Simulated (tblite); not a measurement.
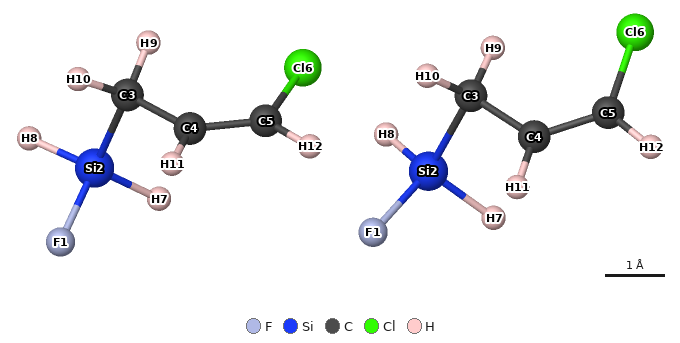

Two geometries of C$_{3}$H$_{6}$ClFSi, drawn at one scale. One is the start of a relaxation, the other its converged end. Style: ball-and-stick. Shown at a tilt.

The calculation used GFN2-xTB geometry optimisation, gas phase (tblite). 

Which of the two is the end point?

The left one is the relaxed one. Over 77 geometry steps the energy falls by 0.379 eV. The largest move after the best rigid fit is that of Cl6, 0.71 Å. By element the largest moves are Cl 0.71 Å, H 0.58 Å, F 0.55 Å, C 0.23 Å, Si 0.16 Å. Near-neighbour distances that change, for instance: F1–Si2 1.695 → 1.612 Å, Si2–H7 1.481 → 1.452 Å, C5–Cl6 1.750 → 1.727 Å, C3–H10 1.110 → 1.090 Å. Among the angles between lasting bonds that change: Cl6–C5–H12 122.3° → 113.2°, F1–Si2–H8 113.3° → 105.0°, C4–C5–H12 116.5° → 124.0°. Among other motions, groups turn about C3–C4 by about 25°.

Time and hardware: the GFN2-xTB geometry optimisation behind this (12 atoms in its input) took 0.5 s on one thread of Intel Xeon at 2.6 GHz, with a peak memory of 0.18 GiB. The host was shared, so the time is rough.
